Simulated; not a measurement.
# CdOs2: one candidate structure, part 2 of 3

Where does CdOs2 go from the start given, MoSi2 (C11b) type (I4/mmm, No. 139)?

DFT PBE, scalar-relativistic, plane waves, PAW. Earlier steps stand in the parts before.

## (3) A loose first relaxation

Contents of input.yaml:

```yaml
crystal:
  lattice:
    - [-1.7056721284, 1.7056721284, 4.18422694]
    - [1.7056721284, -1.7056721284, 4.18422694]
    - [1.7056721284, 1.7056721284, -4.18422694]
  atoms:
    - { symbol: Cd, position: [0.0, 0.0, 0.0] }
    - { symbol: Os, position: [0.665, 0.665, 0.0] }
    - { symbol: Os, position: [0.335, 0.335, 0.0] }
basis:
  ecutwfc: 420
kpoints:
  mp_grid: { grid: [8, 8, 8] }
hamiltonian:
  xc: pbe
scf:
  occupations: { method: gaussian, width: 0.1 }
  lower_state_search: "off"
output:
  forces: true
  stress: true
  eigenvalues: true
relax:
  adjacent_minimum: "off"
  f_tol: 0.04
  max_steps: 70
  cell: { stress_tol: 0.4 }
```

Started as:

```console
> dft run input.yaml --threads 1 --pin off --max-ram 2560MiB --backend cpu --events-out ev --progress --plain --runs-dir out
```

The log of the run:

```text
Warning: RAYON_NUM_THREADS=1 ignored (pool sized by the plan → 1); use --threads N
basis.fft_grid_basis auto: the FFT boxes are laid along the combinations [[1, 0, 1], [0, 1, 1], [0, 0, 1]] of the cell's own vectors, 3.411, 3.411 and 4.830 Å long. The dense box has 24×24×36 points. Along the cell's own vectors, as sized, it would have 36×36×36, 2.25 times as many. Of the 16 symmetry operations that the crystal satisfies within crystal.symmetry.tolerance (time reversal apart; of a slab, those that keep its plane) the dense box along the cell's own vectors carries 16, and the one as laid loses 12 of those. basis.fft_grid_basis: typed keeps the cell's own vectors: state it where this run's energies or levels are differenced outside the engine with another run's, or held beside a run that keeps those vectors.
Engine: dft, x86_64-unknown-linux-gnu
Pseudopotentials: kind: paw
Pseudopotential: Cd, paw, valence charge 20, recommended cutoff 420 eV (normal), Cd.paw
Pseudopotential: Os, paw, valence charge 16, recommended cutoff 420 eV (normal), Os.paw
Functional definition: PBE
  parameter kappa = 0.804
  parameter beta = 0.06672455060314922
  exchange = pbe_x(kappa = kappa, mu = beta*pi^2/3)
  correlation = pbe_c(beta = beta)
Crystal: 3 atoms, lattice volume = 48.693 Å³
Basis set: ecut = 420 eV, 925 PW (Γ), FFT grids on a1+a3, a2+a3, a3, exchange–correlation on 48×48×72 points (8 copies of the dense FFT grid, shifted against one another)
Bands: 32, of which v1, the nominal top of the filled ones, is band 26 counted from 1 (25 counted from 0)
Symmetry: 16 space group operations
Space group: I4/mmm (ITA 139), of the structure as read, at distance tolerance 3.7e-5 Å
k-points: 59 of 512
Non-local potential: Cd, projectors of the file, l = 0: 3, l = 1: 2, l = 2: 2, l = 3: 1
Non-local potential: Os, projectors of the file, l = 0: 3, l = 1: 2, l = 2: 2, l = 3: 1
PAW form: soft (Blöchl's): semilocal exchange-correlation on the pseudo side does not see the compensation charge
PAW one-centre angular grid: Cd, 590 points (default); XC on 64 Gauss nodes
PAW one-centre angular grid: Os, 590 points (default); XC on 64 Gauss nodes
Initial density: superposition of atomic densities (neutral atoms: chi_scale 0, normalization atom), corrected by the library's trained network
Initial wavefunctions: pseudopotential atomic-orbital guess
Functional: x = pbe(κ = 0.804, μ = 0.2195149727645171), c = pbe(β = 0.06672455060314922)
SCF iter   1: F=—  HF=-31020.768853 eV  |F-HF|=—  |Δ(HF+E_count)|=         —  Δρ=7.92e-3  dr2=1.58e-2  ethr=1.77e-3  ⟨swp⟩=5.1  Hψ=6309  notcnv=0
preconditioner: auto → Kerker (q_TF=auto, 2.758 Å⁻¹)  [metal: Δε(μ)=0.012 eV  Ē_g=8.843 eV  σ=0.100 eV  W_gap=0.07  n_scr=14 (ndim 8)  ℏωp=28.2 eV  f_vac=0.000  D(μ)=3.40/eV (n_scr^D=32)]
SCF iter   2: F=—  HF=-31020.769179 eV  |F-HF|=—  |Δ(HF+E_count)|=   3.26e-4  Δρ=4.35e-3  dr2=4.96e-3  ethr=3.04e-5  ⟨swp⟩=1.7  Hψ=2470  notcnv=0
SCF iter   3: F=—  HF=-31020.769311 eV  |F-HF|=—  |Δ(HF+E_count)|=   1.32e-4  Δρ=5.59e-4  dr2=1.75e-4  ethr=9.54e-6  ⟨swp⟩=2.0  Hψ=2327  notcnv=0
SCF iter   4: F=—  HF=-31020.769304 eV  |F-HF|=—  |Δ(HF+E_count)|=   7.45e-6  Δρ=1.37e-4  dr2=1.43e-5  ethr=3.36e-7  ⟨swp⟩=2.0  Hψ=2346  notcnv=0
SCF iter   5: F=—  HF=-31020.769315 eV  |F-HF|=—  |Δ(HF+E_count)|=   1.11e-5  Δρ=4.84e-5  dr2=1.15e-6  ethr=2.76e-8  ⟨swp⟩=2.0  Hψ=2558  notcnv=0
SCF iter   6: F=-31020.769315 eV  HF=-31020.769315 eV  |F-HF|=2.75e-8  |Δ(HF+E_count)|=   2.36e-7  Δρ=9.64e-6  dr2=5.20e-8  ethr=1.92e-10  ⟨swp⟩=5.7  Hψ=7279  notcnv=0
SCF 1 converged in 6 iterations: F = -31020.769315 eV  dr2 = 5.20e-8
relax step   1: F+E_penalty+E_count = -31020.76931481 eV  Δ(F+E_penalty+E_count) = +0.000e0 eV  max|allowed force component| = 9.806e-1 eV/Å  Δτ_max = 0.0000 Å  P = -3.595 GPa  Ω = 48.693 Å³  (6 SCF iters, dr2 threshold 1.00e-7 eV, accepted)
Crystal: 3 atoms, lattice volume = 45.486 Å³
Basis set: ecut = 420 eV, 907 PW (Γ), FFT grids on a1+a3, a2+a3, a3, exchange–correlation on 48×48×72 points (8 copies of the dense FFT grid, shifted against one another)
Initial density: handed on by an earlier stage of this run
Initial wavefunctions: those handed on with the density
iter 1 solved again at ethr=9.27e-5 eV; its pass at ethr=3.10e-3 eV (dr2=4.82e-2 eV) is discarded
SCF iter   1: F=—  HF=-31020.988305 eV  |F-HF|=—  |Δ(HF+E_count)|=         —  Δρ=1.23e-2  dr2=4.81e-2  ethr=9.27e-5  ⟨swp⟩=1.0  Hψ=9377  notcnv=0
preconditioner: auto → Kerker (q_TF=auto, 2.790 Å⁻¹)  [metal: Δε(μ)=0.040 eV  Ē_g=9.391 eV  σ=0.100 eV  W_gap=0.22  n_scr=14 (ndim 8)  ℏωp=29.1 eV  f_vac=0.000  D(μ)=3.23/eV (n_scr^D=32)]
SCF iter   2: F=—  HF=-31020.983179 eV  |F-HF|=—  |Δ(HF+E_count)|=   5.13e-3  Δρ=7.01e-3  dr2=2.09e-2  ethr=9.25e-5  ⟨swp⟩=1.0  Hψ=1888  notcnv=0
SCF iter   3: F=—  HF=-31020.979410 eV  |F-HF|=—  |Δ(HF+E_count)|=   3.77e-3  Δρ=1.01e-3  dr2=1.13e-3  ethr=4.02e-5  ⟨swp⟩=2.0  Hψ=2331  notcnv=0
SCF iter   4: F=—  HF=-31020.979141 eV  |F-HF|=—  |Δ(HF+E_count)|=   2.69e-4  Δρ=2.83e-4  dr2=2.98e-5  ethr=2.18e-6  ⟨swp⟩=2.0  Hψ=2398  notcnv=0
SCF iter   5: F=—  HF=-31020.979143 eV  |F-HF|=—  |Δ(HF+E_count)|=   2.81e-6  Δρ=9.38e-5  dr2=2.39e-6  ethr=5.73e-8  ⟨swp⟩=2.1  Hψ=2708  notcnv=0
SCF iter   6: F=-31020.979143 eV  HF=-31020.979143 eV  |F-HF|=7.41e-8  |Δ(HF+E_count)|=   6.31e-7  Δρ=2.23e-5  dr2=1.95e-7  ethr=5.77e-10  ⟨swp⟩=5.7  Hψ=7692  notcnv=0
SCF 2 converged in 6 iterations: F = -31020.979143 eV  dr2 = 1.95e-7
relax step   2: F+E_penalty+E_count = -31020.97914271 eV  Δ(F+E_penalty+E_count) = -2.098e-1 eV  max|allowed force component| = 2.825e-1 eV/Å  Δτ_max = 0.0997 Å  P = +15.430 GPa  Ω = 45.486 Å³  energy of the carried Pulay correction = +1.531e-3 eV  (6 SCF iters, dr2 threshold 3.00e-7 eV, accepted)
Crystal: 3 atoms, lattice volume = 47.398 Å³
Basis set: ecut = 420 eV, 963 PW (Γ), FFT grids on a1+a3, a2+a3, a3, exchange–correlation on 48×48×72 points (8 copies of the dense FFT grid, shifted against one another)
iter 1 solved again at ethr=3.56e-5 eV; its pass at ethr=3.10e-3 eV (dr2=1.85e-2 eV) is discarded
SCF iter   1: F=—  HF=-31021.205719 eV  |F-HF|=—  |Δ(HF+E_count)|=         —  Δρ=6.00e-3  dr2=1.81e-2  ethr=3.56e-5  ⟨swp⟩=2.1  Hψ=9316  notcnv=0
preconditioner: auto → Kerker (q_TF=auto, 2.771 Å⁻¹)  [metal: Δε(μ)=0.006 eV  Ē_g=9.100 eV  σ=0.100 eV  W_gap=0.03  n_scr=14 (ndim 8)  ℏωp=28.5 eV  f_vac=0.000  D(μ)=2.79/eV (n_scr^D=32)]
SCF iter   2: F=—  HF=-31021.202951 eV  |F-HF|=—  |Δ(HF+E_count)|=   2.77e-3  Δρ=2.92e-3  dr2=5.55e-3  ethr=3.49e-5  ⟨swp⟩=1.0  Hψ=1888  notcnv=0
SCF iter   3: F=—  HF=-31021.201793 eV  |F-HF|=—  |Δ(HF+E_count)|=   1.16e-3  Δρ=6.45e-4  dr2=3.86e-4  ethr=1.07e-5  ⟨swp⟩=2.2  Hψ=2371  notcnv=0
SCF iter   4: F=—  HF=-31021.201702 eV  |F-HF|=—  |Δ(HF+E_count)|=   9.03e-5  Δρ=2.33e-4  dr2=2.01e-5  ethr=7.42e-7  ⟨swp⟩=2.0  Hψ=2594  notcnv=0
SCF iter   5: F=—  HF=-31021.201709 eV  |F-HF|=—  |Δ(HF+E_count)|=   7.01e-6  Δρ=4.47e-5  dr2=8.51e-7  ethr=3.87e-8  ⟨swp⟩=2.0  Hψ=3034  notcnv=0
SCF iter   6: F=-31021.201709 eV  HF=-31021.201709 eV  |F-HF|=1.27e-8  |Δ(HF+E_count)|=   5.39e-8  Δρ=1.09e-5  dr2=4.35e-8  ethr=5.77e-10  ⟨swp⟩=5.1  Hψ=7420  notcnv=0
SCF 3 converged in 6 iterations: F = -31021.201709 eV  dr2 = 4.35e-8
relax step   3: F+E_penalty+E_count = -31021.20170937 eV  Δ(F+E_penalty+E_count) = -2.226e-1 eV  max|allowed force component| = 3.533e-1 eV/Å  Δτ_max = 0.0218 Å  P = +5.015 GPa  Ω = 47.398 Å³  energy of the carried Pulay correction = +6.060e-4 eV  (6 SCF iters, dr2 threshold 3.00e-7 eV, accepted)
[... from here on, the SCF cycles and remarks between the steps are left out ...]
relax step   4: F+E_penalty+E_count = -31021.36250388 eV  Δ(F+E_penalty+E_count) = -1.608e-1 eV  max|allowed force component| = 3.751e-1 eV/Å  Δτ_max = 0.0053 Å  P = +1.081 GPa  Ω = 48.132 Å³  energy of the carried Pulay correction = +2.605e-4 eV  (6 SCF iters, dr2 threshold 3.00e-7 eV, accepted)
relax step   5: F+E_penalty+E_count = -31021.55256706 eV  Δ(F+E_penalty+E_count) = -1.901e-1 eV  max|allowed force component| = 1.847e-1 eV/Å  Δτ_max = 0.0086 Å  P = -0.888 GPa  Ω = 48.144 Å³  energy of the carried Pulay correction = +2.548e-4 eV  (6 SCF iters, dr2 threshold 3.00e-7 eV, accepted)
relax step   6: F+E_penalty+E_count = -31021.76159430 eV  Δ(F+E_penalty+E_count) = -2.090e-1 eV  max|allowed force component| = 9.843e-2 eV/Å  Δτ_max = 0.0019 Å  P = -0.327 GPa  Ω = 47.547 Å³  energy of the carried Pulay correction = +5.354e-4 eV  (6 SCF iters, dr2 threshold 3.00e-7 eV, accepted)
relax step   7: F+E_penalty+E_count = -31021.91658652 eV  Δ(F+E_penalty+E_count) = -1.550e-1 eV  max|allowed force component| = 4.292e-1 eV/Å  Δτ_max = 0.0180 Å  P = +3.553 GPa  Ω = 46.552 Å³  energy of the carried Pulay correction = +1.011e-3 eV  (6 SCF iters, dr2 threshold 3.00e-7 eV, accepted)
relax step   8: F+E_penalty+E_count = -31021.86887139 eV  Δ(F+E_penalty+E_count) = +4.772e-2 eV  max|allowed force component| = 1.138e0 eV/Å  Δτ_max = 0.0211 Å  P = -7.355 GPa  Ω = 47.058 Å³  energy of the carried Pulay correction = +7.675e-4 eV  (6 SCF iters, dr2 threshold 3.00e-7 eV, rejected (line search))
relax step   9: F+E_penalty+E_count = -31021.93740231 eV  Δ(F+E_penalty+E_count) = -2.082e-2 eV  max|allowed force component| = 1.271e-1 eV/Å  Δτ_max = 0.0014 Å  P = -0.277 GPa  Ω = 46.813 Å³  energy of the carried Pulay correction = +8.848e-4 eV  (8 SCF iters, accepted)
relax step  10: F+E_penalty+E_count = -31021.93814561 eV  Δ(F+E_penalty+E_count) = -7.433e-4 eV  max|allowed force component| = 8.470e-3 eV/Å  Δτ_max = 0.0029 Å  P = -0.115 GPa  Ω = 46.712 Å³  energy of the carried Pulay correction = +9.333e-4 eV  (6 SCF iters, dr2 threshold 3.00e-7 eV, accepted)
relax step  11: F+E_penalty+E_count = -31022.22634017 eV  Δ(F+E_penalty+E_count) = -2.882e-1 eV  max|allowed force component| = 1.787e-2 eV/Å  Δτ_max = 0.0000 Å  P = +7.615 GPa  Ω = 46.712 Å³  stress off target by 2.13e1 GPa  SCF on the basis re-selected at this cell (its energy is not comparable with the rows above)  (7 SCF iters)
relax step  12: F+E_penalty+E_count = -31022.38222763 eV  Δ(F+E_penalty+E_count) = -1.559e-1 eV  max|allowed force component| = 1.015e-1 eV/Å  Δτ_max = 0.0097 Å  P = +6.475 GPa  Ω = 47.071 Å³  energy of the carried Pulay correction = -1.500e-4 eV  (6 SCF iters, dr2 threshold 3.00e-7 eV, accepted)
relax step  13: F+E_penalty+E_count = -31022.52223481 eV  Δ(F+E_penalty+E_count) = -1.400e-1 eV  max|allowed force component| = 7.405e-2 eV/Å  Δτ_max = 0.0097 Å  P = +3.691 GPa  Ω = 47.793 Å³  energy of the carried Pulay correction = -4.714e-4 eV  (6 SCF iters, dr2 threshold 3.00e-7 eV, accepted)
relax step  14: F+E_penalty+E_count = -31022.57591683 eV  Δ(F+E_penalty+E_count) = -5.368e-2 eV  max|allowed force component| = 3.919e-2 eV/Å  Δτ_max = 0.0087 Å  P = +1.351 GPa  Ω = 48.525 Å³  energy of the carried Pulay correction = -7.936e-4 eV  (6 SCF iters, dr2 threshold 3.00e-7 eV, accepted)
relax step  15: F+E_penalty+E_count = -31022.57779561 eV  Δ(F+E_penalty+E_count) = -1.879e-3 eV  max|allowed force component| = 2.939e-2 eV/Å  Δτ_max = 0.0016 Å  P = -0.254 GPa  Ω = 48.895 Å³  energy of the carried Pulay correction = -9.690e-4 eV  (6 SCF iters, dr2 threshold 3.00e-7 eV, accepted)
Basis set: ecut = 420 eV, 977 PW (Γ), FFT grids on a1+a3, a2+a3, a3, exchange–correlation on 40×40×90 points (8 copies of the dense FFT grid, shifted against one another)
iter 1 solved again at ethr=1.04e-7 eV; its pass at ethr=3.10e-3 eV (dr2=5.39e-5 eV) is discarded
SCF iter   1: F=—  HF=-31022.580617 eV  |F-HF|=—  |Δ(HF+E_count)|=         —  Δρ=7.44e-4  dr2=1.14e-5  ethr=1.04e-7  ⟨swp⟩=3.0  Hψ=10961  notcnv=0
preconditioner: auto → Kerker (q_TF=auto, 2.756 Å⁻¹)  [metal: Δε(μ)=0.020 eV  Ē_g=9.087 eV  σ=0.100 eV  W_gap=0.11  n_scr=20 (ndim 8)  ℏωp=28.1 eV  f_vac=0.000  D(μ)=2.51/eV (n_scr^D=20)]
SCF iter   2: F=—  HF=-31022.580997 eV  |F-HF|=—  |Δ(HF+E_count)|=   3.79e-4  Δρ=3.82e-4  dr2=2.91e-6  ethr=2.19e-8  ⟨swp⟩=1.0  Hψ=1888  notcnv=0
SCF iter   3: F=—  HF=-31022.581140 eV  |F-HF|=—  |Δ(HF+E_count)|=   1.43e-4  Δρ=1.34e-5  dr2=1.40e-8  ethr=5.59e-9  ⟨swp⟩=2.2  Hψ=2410  notcnv=0
iter 4 did not close the SCF: its close was put off for the readings that it lacked (scf_convergence_deferred on its scf_iter line)
SCF iter   4: F=-31022.581140 eV  HF=-31022.581140 eV  |F-HF|=2.59e-9  |Δ(HF+E_count)|=   4.60e-8  Δρ=3.13e-6  dr2=1.47e-9  ethr=2.70e-11  ⟨swp⟩=2.0  Hψ=3230  notcnv=0
iter 5 did not close the SCF: its close was put off for the readings that it lacked (scf_convergence_deferred on its scf_iter line)
SCF iter   5: F=-31022.581140 eV  HF=-31022.581140 eV  |F-HF|=3.13e-10  |Δ(HF+E_count)|=   2.65e-9  Δρ=8.81e-7  dr2=1.24e-10  ethr=2.83e-12  ⟨swp⟩=2.1  Hψ=2778  notcnv=0
SCF iter   6: F=-31022.581140 eV  HF=-31022.581140 eV  |F-HF|=1.46e-11  |Δ(HF+E_count)|=  3.13e-10  Δρ=1.28e-7  dr2=7.38e-12  ethr=1.00e-12  ⟨swp⟩=2.0  Hψ=5451  notcnv=0
SCF 16 converged in 6 iterations: F = -31022.581140 eV  dr2 = 7.38e-12
relax step  16: F+E_penalty+E_count = -31022.58113972 eV  Δ(F+E_penalty+E_count) = -3.344e-3 eV  max|allowed force component| = 2.915e-2 eV/Å  Δτ_max = 0.0000 Å  P = -0.089 GPa  Ω = 48.895 Å³  stress off target by 3.76e-1 GPa  SCF on the basis re-selected at this cell (its energy is not comparable with the rows above)  (6 SCF iters)
basis re-selected at this cell: Δ(F+E_penalty+E_count) = -3.344e-3 eV, ΔP = +0.165 GPa vs the last step (what re-selecting the basis moved, of the pressure what is left beyond the Pulay correction that the steps carried, after the strain that the cell walked since its last selection, with what the two solves' SCF thresholds leave and, on support functions, any second-order correction that the steps lacked; it is no measure of the basis error at this ecutwfc). The dense FFT grid was sized anew with the basis: this SCF ran on 20×20×45 points, the steps before it on 20×20×40, so part of this shift can come from that change (see relax.cell in the input reference). This SCF's stress stands 3.76e-1 GPa from its target on what of the cell is left free (relax.cell.stress_tol is 4.00e-1 GPa) and its largest allowed force component is 2.91e-2 eV/Å (relax.f_tol is 4.00e-2 eV/Å): within both
SCF converged after 6 iterations
Free energy (F): -31022.581140 eV
Harris-Foulkes:  -31022.581140 eV  (|F-HF|=1.46e-11)
Internal energy: -31022.568568 eV  (E = F + TS)
E sigma→0 (E₀):  -31022.574854 eV
Entropy (-TS):   -0.012571 eV (-4.190 meV/atom)
Fermi energy:    21.025198 eV
--- Per-component energies (eV) ---
  E_band       = -535.196559
  E_kinetic    = 1628.811442
  E_local      = -4469.714523  (includes V_loc(G=0)·N_el)
  E_nonlocal   = 27.981006
  E_hartree    = 2011.743467
  E_xc         = -710.370048
  E_vxc        = -790.081756  (∫ρ·V_xc dr)
  E_paw        = -22104.808952  (= ΣΔE_a)
  E_vpaw       = -955.679595  (= ΣTr[D̂ρ^β])
  E_aug_tail   = -0.000098  (compensation charges beyond the density's cutoff)
  E_ewald      = -7406.210862
  E_smearing   = -0.012571  (= −TS)
  E_closure    = 0.000000  (closes the sum)
  Σ components = -31022.581140   (vs F -31022.581140, Δ=0.00e0)
--- Forces (eV/Å), atoms counted from 1 ---
  atom   1  Cd    -0.00000000     0.00000000     0.00000000
  atom   2  Os     0.00000000     0.00000000     0.02914686
  atom   3  Os     0.00000000     0.00000000    -0.02914686
  max |Σ_I F_I| component: 6.94e-18 eV/Å
--- Stress (GPa, compression-positive) ---
       -0.320917       0.000000      -0.000000
        0.000000      -0.320917       0.000000
       -0.000000       0.000000       0.376073
  P = ⅓ Tr σ = -0.0886 GPa (-0.886 kbar)
--- Band table (eV; the first three rows and the last of 59) ---
  k-point 0: bands = ["-81.5401", "-65.2645", "-65.1324", "-42.5739", "-42.5739", "-42.5606", "-24.9650", "-24.6844", "-24.6844", "-24.3638", "-24.2470", "-24.2470", "11.1792", "11.4155", "11.7801", "12.8394", "12.8394", "13.1846", "14.5687", "14.9296", "16.1859", "18.3549", "18.4937", "18.8485", "18.8485", "20.3296", "21.9467", "21.9467", "22.2868", "23.0345", "31.4134", "33.7268"]
  k-point 1: bands = ["-81.5389", "-65.2499", "-65.1371", "-42.5827", "-42.5825", "-42.5590", "-24.9668", "-24.7457", "-24.7445", "-24.3200", "-24.3049", "-24.2779", "11.6602", "11.8925", "12.0624", "12.6517", "12.7102", "13.0239", "15.1603", "15.4078", "16.2664", "17.7884", "18.6474", "18.6558", "19.3291", "20.1013", "21.2205", "22.0818", "22.7486", "23.3946", "30.9768", "31.4650"]
  k-point 2: bands = ["-81.5359", "-65.2147", "-65.1485", "-42.6036", "-42.6031", "-42.5552", "-24.9911", "-24.8915", "-24.7832", "-24.4698", "-24.3521", "-24.2692", "12.2877", "12.2986", "12.3407", "12.4131", "12.4207", "14.1990", "16.2099", "16.2607", "16.5515", "17.5984", "18.5325", "18.8296", "19.0392", "20.3092", "20.6407", "22.3835", "24.2903", "24.3864", "28.3794", "28.7511"]
  k-point 58: bands = ["-81.5401", "-65.2645", "-65.1324", "-42.5739", "-42.5739", "-42.5606", "-24.9638", "-24.6844", "-24.6844", "-24.3651", "-24.2471", "-24.2471", "11.4046", "11.7217", "12.1371", "12.8450", "12.8450", "13.0333", "13.1851", "14.9819", "15.5243", "18.4273", "18.7131", "18.7131", "19.9952", "20.3206", "22.2686", "22.2686", "23.0469", "23.6375", "27.8242", "31.2104"]
--- Relaxed structure (14 steps of the walk, 13 accepted, 2 SCFs on fresh bases) ---
  F+E_penalty+E_count = -31022.58113972 eV   max|allowed force component| = 2.915e-2 eV/Å   (the final SCF, on the basis selected at the relaxed cell)
  cell:  # Å, volume = 48.8953 Å³
    - [-1.42295662802784, 1.42295662802784, 6.037033349814073]
    - [1.42295662802784, -1.42295662802784, 6.037033349814073]
    - [1.42295662802784, 1.42295662802784, -6.037033349814073]
  atoms:
    - { symbol: Cd, position: [1.727443225925212e-20, 1.727443225925272e-20, -1.2923275053627553e-34] }
    - { symbol: Os, position: [0.6841055307596012, 0.6841055307596012, -5.234595418971762e-35] }
    - { symbol: Os, position: [0.31589446924039877, 0.31589446924039877, -3.484635699745171e-35] }
```

It took 66 s on 1 thread of Intel Xeon 6975P-C (Granite Rapids), shared host; peak memory 0.42 GiB.

Relaxation path:

| step | E - E(step 1) (eV/cell) | largest force component (eV/Å) | pressure (GPa) | volume (Å³) |
| --- | --- | --- | --- | --- |
| 1 | 0.0000 | 0.9806 | -3.60 | 48.69 |
| 2 | -0.2098 | 0.2825 | 15.43 | 45.49 |
| 3 | -0.4324 | 0.3533 | 5.02 | 47.40 |
| 4 | -0.5932 | 0.3751 | 1.08 | 48.13 |
| 5 | -0.7833 | 0.1847 | -0.89 | 48.14 |
| 6 | -0.9923 | 0.0984 | -0.33 | 47.55 |
| 7 | -1.1473 | 0.4292 | 3.55 | 46.55 |
| 8 | -1.0996 | 1.1377 | -7.35 | 47.06 |
| 9 | -1.1681 | 0.1271 | -0.28 | 46.81 |
| 10 | -1.1688 | 0.0085 | -0.12 | 46.71 |
| 11 | -1.4570 | 0.0179 | 7.62 | 46.71 |
| 12 | -1.6129 | 0.1016 | 6.48 | 47.07 |
| 13 | -1.7529 | 0.0741 | 3.69 | 47.79 |
| 14 | -1.8066 | 0.0392 | 1.35 | 48.53 |
| 15 | -1.8085 | 0.0294 | -0.25 | 48.90 |
| 16 | -1.8118 | 0.0291 | -0.09 | 48.90 |

Step 1 is the start. Steps 11, 16 each repeat the geometry before them on a plane-wave basis chosen anew, so the energy can jump there without any move. Step 8 was tried and not accepted.

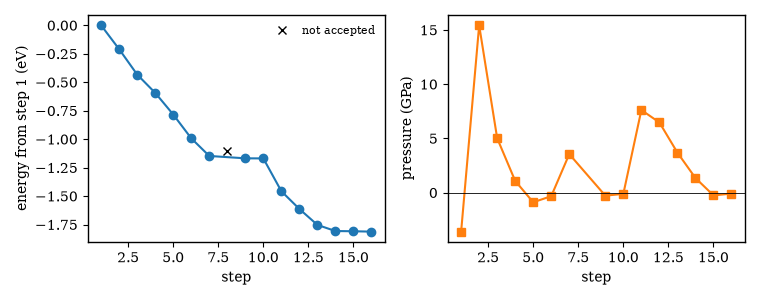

Energy and pressure along the relaxation.

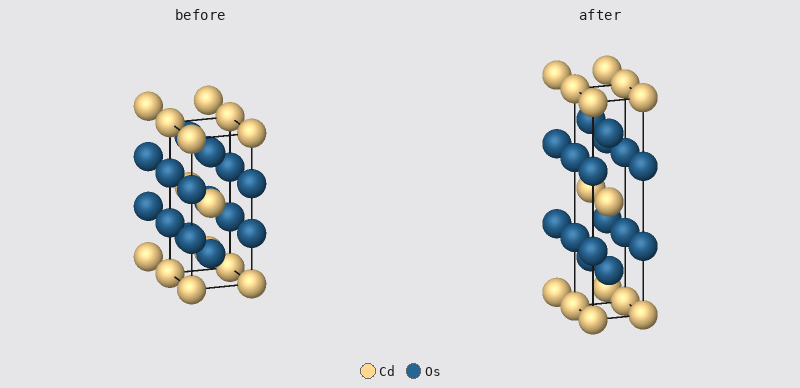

Before and after, at one scale.

Lengths and angles in the start's conventional setting:

|  | before | after | change |
| --- | --- | --- | --- |
| a (Å) | 3.411 | 2.846 | -16.6 % |
| b (Å) | 3.411 | 2.846 | -16.6 % |
| c (Å) | 8.368 | 12.074 | +44.3 % |
| volume (Å³/atom) | 16.23 | 16.30 | +0.4 % |
| shortest distance (Å) | 2.762 | 2.565 | -7.1 % |
| space group (0.01 Å) | I4/mmm | I4/mmm | same |

The run keeps the 16 symmetry operations of the start, so it could not have lowered the symmetry.

[end of part 2 of 3]
